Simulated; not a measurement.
Run report: Mn3Cu, single-point calculation (part 1 of 2)

The run: single-point calculation of Mn3Cu (8 atoms in the cell). Method and program: DFT PBE, scalar-relativistic, plane waves, PAW, spin-polarised.

The structure was built on a prototype by a generator; it need not be a known phase. It belongs to a series of runs on one base structure; here: antiferromagnetic, doubled cell, propagation vector (0, 1/2, 1/2). Figures and captions count atoms from 1; the log counts them from 0 in places.

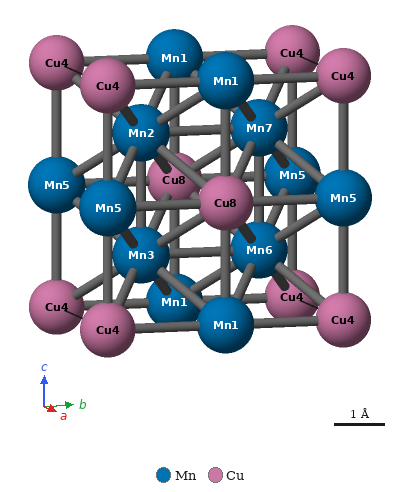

The structure as given in the input (ball-and-stick view of the reduced cell, seen slightly off an axis; atoms are numbered from 1 in the order of the input). An atom can appear more than once, as a periodic image. Near neighbours in the periodic cell (some may lie outside the picture): Mn has 4 Cu at 2.50 Å and 8 Mn at 2.50 Å; Cu has 12 Mn at 2.50 Å.

### Input
```yaml
crystal:
  lattice:
    - [3.5343305873, 0.0, 0.0]
    - [0.0, 3.5343305873, 3.5343305873]
    - [0.0, 0.0, 7.0686611746]
  atoms:
    - { symbol: Mn, position: [1.0, 0.5, 0.0], spin: 4.0 }
    - { symbol: Mn, position: [0.5, 0.0, 0.25], spin: 4.0 }
    - { symbol: Mn, position: [0.5, 0.5, 0.75], spin: 4.0 }
    - { symbol: Cu, position: [1.0, 1.0, 0.0] }
    - { symbol: Mn, position: [1.0, 0.5, 0.5], spin: -4.0 }
    - { symbol: Mn, position: [0.5, 0.0, 0.75], spin: -4.0 }
    - { symbol: Mn, position: [0.5, 0.5, 0.25], spin: -4.0 }
    - { symbol: Cu, position: [1.0, 1.0, 0.5] }
basis:
  ecutwfc: 420
kpoints:
  mp_grid: { grid: [12, 12, 6] }
hamiltonian:
  xc: pbe
scf:
  occupations: { method: gaussian, width: 0.1 }
  lower_state_search: "off"
output:
  forces: true
  stress: true
  eigenvalues: true
  populations: true
  write_density: true
  write_potential: true
  elf: true
  volumetric_format: npy
magnetization:
  spin_polarized: true
```

Launch command:
```bash
dft run input.yaml --threads 1 --pin off --max-ram 2560MiB --backend cpu --events-out ev --progress --plain --runs-dir out
```

### The program's output
```
Engine: dft, x86_64-unknown-linux-gnu
Pseudopotentials: kind: paw
Pseudopotential: Mn, paw, valence charge 15, recommended cutoff 420 eV (normal), Mn.paw
Pseudopotential: Cu, paw, valence charge 19, recommended cutoff 420 eV (normal), Cu.paw
Functional definition: PBE
  parameter kappa = 0.804
  parameter beta = 0.06672455060314922
  exchange = pbe_x(kappa = kappa, mu = beta*pi^2/3)
  correlation = pbe_c(beta = beta)
Crystal: 8 atoms, lattice volume = 88.298 Å³
Basis set: ecut = 420 eV, 1719 PW (Γ), exchange–correlation on 48×72×96 points (8 copies of the dense FFT grid, shifted against one another)
Bands: 92, of which v1, the nominal top of the filled ones, is band 64 counted from 1 (63 counted from 0)
Symmetry: 4 space group operations
Space group: Pmm2 (ITA 25), of the structure as read, at distance tolerance 4.5e-5 Å
Magnetic group: BNS 25.64 (UNI 162), of the structure as read, at distance tolerance 4.5e-5 Å
k-points: 175 of 864 (time reversal used)
Non-local potential: Mn, projectors of the file, l = 0: 3, l = 1: 2, l = 2: 3, l = 3: 1
Non-local potential: Cu, projectors of the file, l = 0: 3, l = 1: 2, l = 2: 3, l = 3: 1
PAW form: soft (Blöchl's): semilocal exchange-correlation on the pseudo side does not see the compensation charge
PAW one-centre angular grid: Mn, 590 points (default); XC on 64 Gauss nodes
PAW one-centre angular grid: Cu, 590 points (default); XC on 64 Gauss nodes
Initial density: superposition of atomic densities (chi_scale 0.1, normalization cell)
Starting moments: Σ|m| = 24 μB on 6 of 8 sites
Starting magnetic order: antiferromagnet; a translation exchanges its spin sublattices: spin-degenerate at every k-point
Initial wavefunctions: pseudopotential atomic-orbital guess
Functional: x = pbe(κ = 0.804, μ = 0.2195149727645171), c = pbe(β = 0.06672455060314922)
SCF iter   1: F=—  HF=-36657.521110 eV  |F-HF|=—  |Δ(HF+E_count)|=         —  Δρ=4.33e-1 (↑4.33e-1 ↓4.33e-1)  dr2=5.30e2  dr2_m=1.33e1  M=0.000 μB ∫|m|=14.340 μB  β_m=0.30  ethr=3.10e-3  ⟨swp⟩=4.1  Hψ=49937  notcnv=0  defer=597
preconditioner: auto → Kerker (q_TF=auto, 2.902 Å⁻¹)  [metal: Δε(μ)=0.001 eV  Ē_g=9.049 eV  σ=0.100 eV  W_gap=0.00  n_scr=38 (ndim 8)  ℏωp=31.6 eV  f_vac=0.000  D(μ)=11.26/eV (n_scr^D=160)]
spin=Collinear: Kerker preconditioning applied to the charge; magnetization (m = ρ↑ − ρ↓) channel mixes plain (no charge-response kernel on spin).
SCF iter   2: F=—  HF=-36673.003583 eV  |F-HF|=—  |Δ(HF+E_count)|=    1.55e1  Δρ=2.40e-1 (↑2.40e-1 ↓2.40e-1)  dr2=9.20e1  dr2_m=9.62e0  M=0.000 μB ∫|m|=16.623 μB  β_m=0.30  ethr=3.10e-3  ⟨swp⟩=4.0  Hψ=51232  notcnv=0  defer=3121
SCF iter   3: F=—  HF=-36642.790537 eV  |F-HF|=—  |Δ(HF+E_count)|=    3.02e1  Δρ=1.26e-1 (↑1.26e-1 ↓1.26e-1)  dr2=1.89e1  dr2_m=5.49e0  M=0.000 μB ∫|m|=17.670 μB  β_m=0.30  ethr=3.10e-3  ⟨swp⟩=3.0  Hψ=37719  notcnv=0  defer=3624
SCF iter   4: F=—  HF=-36640.073357 eV  |F-HF|=—  |Δ(HF+E_count)|=    2.72e0  Δρ=8.12e-2 (↑8.12e-2 ↓8.12e-2)  dr2=5.05e0  dr2_m=3.92e0  M=0.000 μB ∫|m|=18.020 μB  β_m=0.30  ethr=3.10e-3  ⟨swp⟩=3.4  Hψ=34907  notcnv=0  defer=3558
SCF iter   5: F=—  HF=-36639.942555 eV  |F-HF|=—  |Δ(HF+E_count)|=   1.31e-1  Δρ=5.73e-2 (↑5.73e-2 ↓5.73e-2)  dr2=4.78e-1  dr2_m=2.46e0  M=0.000 μB ∫|m|=17.615 μB  β_m=0.30  ethr=3.10e-3  ⟨swp⟩=2.4  Hψ=24426  notcnv=0  defer=3424
Mixer restart at iter 5: flushing history
spin-set hold released at iteration 5 (the charge has settled, or the pull on large starting moments outlasts its swing): the magnetisation degrees of freedom join the quasi-Newton model from the next iteration; the mixer history was flushed
SCF iter   6: F=—  HF=-36640.247934 eV  |F-HF|=—  |Δ(HF+E_count)|=   3.05e-1  Δρ=4.84e-2 (↑4.84e-2 ↓4.84e-2)  dr2=7.04e-2  dr2_m=1.87e0  M=0.000 μB ∫|m|=17.045 μB  β_m=0.61  ethr=3.74e-4  ⟨swp⟩=2.3  Hψ=21203  notcnv=0  defer=3411
SCF iter   7: F=—  HF=-36641.753133 eV  |F-HF|=—  |Δ(HF+E_count)|=    1.51e0  Δρ=5.75e-2 (↑5.75e-2 ↓5.75e-2)  dr2=7.60e0  dr2_m=6.21e-1  M=0.000 μB ∫|m|=14.878 μB  β_m=0.22  ethr=5.50e-5  ⟨swp⟩=3.9  Hψ=33988  notcnv=0  defer=3396  recentre
SCF iter   8: F=—  HF=-36640.858749 eV  |F-HF|=—  |Δ(HF+E_count)|=   8.94e-1  Δρ=3.53e-2 (↑3.53e-2 ↓3.53e-2)  dr2=1.20e0  dr2_m=7.49e-1  M=0.000 μB ∫|m|=15.384 μB  β_m=0.34  ethr=5.50e-5  ⟨swp⟩=3.2  Hψ=34370  notcnv=0  defer=3293
SCF iter   9: F=—  HF=-36641.178347 eV  |F-HF|=—  |Δ(HF+E_count)|=   3.20e-1  Δρ=1.56e-2 (↑1.56e-2 ↓1.56e-2)  dr2=2.14e-1  dr2_m=1.18e-1  M=0.000 μB ∫|m|=12.402 μB  β_m=0.56  ethr=5.50e-5  ⟨swp⟩=3.5  Hψ=29786  notcnv=0  defer=3264
SCF iter  10: F=—  HF=-36641.323763 eV  |F-HF|=—  |Δ(HF+E_count)|=   1.45e-1  Δρ=1.46e-2 (↑1.46e-2 ↓1.46e-2)  dr2=3.61e-1  dr2_m=5.45e-2  M=0.000 μB ∫|m|=10.956 μB  β_m=0.78  ethr=5.50e-5  ⟨swp⟩=2.6  Hψ=24390  notcnv=0  defer=3093
SCF iter  11: F=—  HF=-36641.335873 eV  |F-HF|=—  |Δ(HF+E_count)|=   1.21e-2  Δρ=7.71e-3 (↑7.71e-3 ↓7.71e-3)  dr2=1.03e-1  dr2_m=1.14e-2  M=0.000 μB ∫|m|=8.854 μB  β_m=0.89  ethr=5.50e-5  ⟨swp⟩=2.7  Hψ=27023  notcnv=0  defer=3091
SCF iter  12: F=—  HF=-36641.358461 eV  |F-HF|=—  |Δ(HF+E_count)|=   2.26e-2  Δρ=5.52e-3 (↑5.52e-3 ↓5.52e-3)  dr2=4.43e-2  dr2_m=8.65e-3  M=0.000 μB ∫|m|=9.108 μB  β_m=0.94  ethr=5.50e-5  ⟨swp⟩=1.4  Hψ=18690  notcnv=0  defer=3019
SCF iter  13: F=—  HF=-36641.361823 eV  |F-HF|=—  |Δ(HF+E_count)|=   3.36e-3  Δρ=3.64e-3 (↑3.64e-3 ↓3.64e-3)  dr2=1.11e-2  dr2_m=6.75e-3  M=0.000 μB ∫|m|=8.857 μB  β_m=0.53  ethr=3.46e-5  ⟨swp⟩=2.0  Hψ=20242  notcnv=0  defer=3019
SCF iter  14: F=—  HF=-36641.362754 eV  |F-HF|=—  |Δ(HF+E_count)|=   9.31e-4  Δρ=2.91e-3 (↑2.91e-3 ↓2.91e-3)  dr2=6.58e-3  dr2_m=4.50e-3  M=0.000 μB ∫|m|=8.438 μB  β_m=0.97  ethr=8.66e-6  ⟨swp⟩=2.2  Hψ=25363  notcnv=0  defer=3019
SCF iter  15: F=—  HF=-36641.366850 eV  |F-HF|=—  |Δ(HF+E_count)|=   4.10e-3  Δρ=2.01e-3 (↑2.01e-3 ↓2.01e-3)  dr2=3.06e-3  dr2_m=2.28e-3  M=0.000 μB ∫|m|=8.358 μB  β_m=0.87  ethr=5.14e-6  ⟨swp⟩=2.0  Hψ=18947  notcnv=0  defer=3019
SCF iter  16: F=—  HF=-36641.368819 eV  |F-HF|=—  |Δ(HF+E_count)|=   1.97e-3  Δρ=1.41e-3 (↑1.41e-3 ↓1.41e-3)  dr2=6.10e-3  dr2_m=2.67e-4  M=0.000 μB ∫|m|=8.245 μB  β_m=0.99  ethr=2.39e-6  ⟨swp⟩=2.3  Hψ=25305  notcnv=0  defer=3015
SCF iter  17: F=—  HF=-36641.369804 eV  |F-HF|=—  |Δ(HF+E_count)|=   9.84e-4  Δρ=2.64e-3 (↑2.64e-3 ↓2.64e-3)  dr2=2.59e-2  dr2_m=2.41e-4  M=0.000 μB ∫|m|=8.188 μB  β_m=0.74  ethr=2.39e-6  ⟨swp⟩=2.0  Hψ=18943  notcnv=0  defer=3006  recentre
SCF iter  18: F=—  HF=-36641.369100 eV  |F-HF|=—  |Δ(HF+E_count)|=   7.03e-4  Δρ=1.08e-3 (↑1.08e-3 ↓1.08e-3)  dr2=4.59e-3  dr2_m=7.06e-5  M=0.000 μB ∫|m|=8.200 μB  β_m=0.77  ethr=2.39e-6  ⟨swp⟩=2.0  Hψ=17997  notcnv=0  defer=3006
SCF iter  19: F=—  HF=-36641.369148 eV  |F-HF|=—  |Δ(HF+E_count)|=   4.80e-5  Δρ=3.29e-4 (↑3.29e-4 ↓3.29e-4)  dr2=3.48e-4  dr2_m=1.44e-5  M=0.000 μB ∫|m|=8.144 μB  β_m=0.89  ethr=2.39e-6  ⟨swp⟩=1.9  Hψ=16250  notcnv=0  defer=3013
SCF iter  20: F=—  HF=-36641.369164 eV  |F-HF|=—  |Δ(HF+E_count)|=   1.60e-5  Δρ=1.69e-4 (↑1.69e-4 ↓1.69e-4)  dr2=6.46e-5  dr2_m=2.40e-6  M=0.000 μB ∫|m|=8.143 μB  β_m=0.82  ethr=2.72e-7  ⟨swp⟩=2.0  Hψ=16622  notcnv=0  defer=3015
SCF iter  21: F=—  HF=-36641.369162 eV  |F-HF|=—  |Δ(HF+E_count)|=   2.19e-6  Δρ=5.35e-5 (↑5.35e-5 ↓5.35e-5)  dr2=7.31e-6  dr2_m=6.71e-7  M=0.000 μB ∫|m|=8.135 μB  β_m=0.91  ethr=5.04e-8  ⟨swp⟩=1.6  Hψ=16791  notcnv=0  defer=3018
SCF iter  22: F=—  HF=-36641.369163 eV  |F-HF|=—  |Δ(HF+E_count)|=   9.72e-7  Δρ=2.24e-5 (↑2.24e-5 ↓2.24e-5)  dr2=6.42e-7  dr2_m=1.50e-7  M=0.000 μB ∫|m|=8.130 μB  β_m=0.81  ethr=5.71e-9  ⟨swp⟩=2.0  Hψ=20280  notcnv=0  defer=3018
SCF iter  23: F=—  HF=-36641.369163 eV  |F-HF|=—  |Δ(HF+E_count)|=   2.31e-7  Δρ=1.85e-5 (↑1.85e-5 ↓1.85e-5)  dr2=1.06e-6  dr2_m=4.71e-8  M=0.000 μB ∫|m|=8.128 μB  β_m=0.81  ethr=5.01e-10  ⟨swp⟩=2.0  Hψ=23688  notcnv=0  defer=3018
SCF iter  24: F=—  HF=-36641.369163 eV  |F-HF|=—  |Δ(HF+E_count)|=   4.31e-8  Δρ=1.26e-5 (↑1.26e-5 ↓1.26e-5)  dr2=5.22e-7  dr2_m=1.18e-8  M=0.000 μB ∫|m|=8.126 μB  β_m=0.72  ethr=5.01e-10  ⟨swp⟩=2.0  Hψ=20410  notcnv=0  defer=3018
SCF iter  25: F=—  HF=-36641.369163 eV  |F-HF|=—  |Δ(HF+E_count)|=   2.53e-8  Δρ=1.12e-5 (↑1.12e-5 ↓1.12e-5)  dr2=3.24e-7  dr2_m=8.34e-9  M=0.000 μB ∫|m|=8.125 μB  β_m=0.59  ethr=4.08e-10  ⟨swp⟩=1.6  Hψ=13967  notcnv=0  defer=3018
SCF iter  26: F=-36641.369163 eV  HF=-36641.369163 eV  |F-HF|=5.08e-8  |Δ(HF+E_count)|=   1.93e-8  Δρ=4.55e-6 (↑4.55e-6 ↓4.55e-6)  dr2=4.99e-8  dr2_m=1.07e-9  M=0.000 μB ∫|m|=8.125 μB  ethr=7.81e-11  ⟨swp⟩=12.7  Hψ=116615  notcnv=0
SCF 1 converged in 26 iterations: F = -36641.369163 eV  dr2 = 4.99e-8
  greatest PAW one-centre occupation: 1.000 electrons in one spin orbital (limit 2), on the Cu atom at site 7 (counted from 0), in its partial waves of l = 0
```

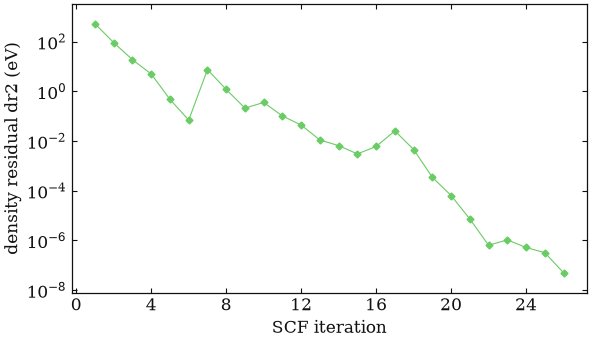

Convergence of the self-consistent field: density residual dr2 against the SCF iteration. The residual falls unevenly and jumps up by a factor of two or more 2 times on the way down.

```
SCF converged after 26 iterations
Magnetization: 0.0000 μB (64.0000 up, 64.0000 down)
Absolute magnetization: 8.1528 μB (∫|ρ↑−ρ↓|, with the PAW one-centre terms)
Spin contamination: 2.8597 ħ² per cell (⟨S²⟩ above its minimum at these occupations)
Per-site moments (μB) at R_I (Å): [(0.670765193051071, 1.030899014159381), (1.5762080405615373, 1.030899014159381), (1.5762080405615375, 1.030899014159381), (-0.0035020698496974595, 1.030899014159381), (-0.670765193051071, 1.030899014159381), (-1.5762080405615373, 1.030899014159381), (-1.5762080405615375, 1.030899014159381), (0.003502069849697473, 1.030899014159381)]
Free energy (F): -36641.369163 eV
Harris-Foulkes:  -36641.369163 eV  (|F-HF|=5.08e-8)
Internal energy: -36641.300262 eV  (E = F + TS)
E sigma→0 (E₀):  -36641.334713 eV
Entropy (-TS):   -0.068902 eV (-8.613 meV/atom)
Fermi energy:    19.569694 eV
--- Per-component energies (eV) ---
  E_band       = -1658.357873
  E_kinetic    = 2446.687847
  E_local      = -17614.529179  (includes V_loc(G=0)·N_el)
  E_nonlocal   = 2194.403202
  E_hartree    = 7540.214889
  E_xc         = -873.924716
  E_vxc        = -1121.541575  (∫ρ·V_xc dr)
  E_paw        = -11095.858073  (= ΣΔE_a)
  E_vpaw       = -2643.792776  (= ΣTr[D̂ρ^β])
  E_aug_tail   = 0.000481  (compensation charges beyond the density's cutoff)
  E_ewald      = -19238.294712
  E_smearing   = -0.068902  (= −TS)
  E_closure    = -0.000000  (closes the sum)
  Σ components = -36641.369163   (vs F -36641.369163, Δ=0.00e0)
--- Forces (eV/Å), atoms counted from 1 ---
  atom   1  Mn     0.00000000     0.31020798     0.31020798
  atom   2  Mn     0.00000000    -0.14390001    -0.18672759
  atom   3  Mn     0.00000000    -0.18672759    -0.14390001
  atom   4  Cu     0.00000000     0.02041678     0.02041678
  atom   5  Mn     0.00000000     0.31020798     0.31020798
  atom   6  Mn    -0.00000000    -0.14390001    -0.18672759
  atom   7  Mn     0.00000000    -0.18672759    -0.14390001
  atom   8  Cu     0.00000000     0.02041678     0.02041678
  max |Σ_I F_I| component: 5.67e-6 eV/Å
--- Stress (GPa, compression-positive) ---
        3.294543       0.000000       0.000000
        0.000000       6.909228      -0.971242
        0.000000      -0.971242       6.909228
  P = ⅓ Tr σ = 5.7043 GPa (57.043 kbar)
--- Band table (eV; the first three rows and the last of 350) ---
```

A run of the PBE single point behind this (8 atoms in its input) needed 7 min of wall time on one thread of Intel Xeon Platinum 8375C (Ice Lake), with a peak memory of 1.6 GiB. The host was shared, so the time is rough. The program was a development build.
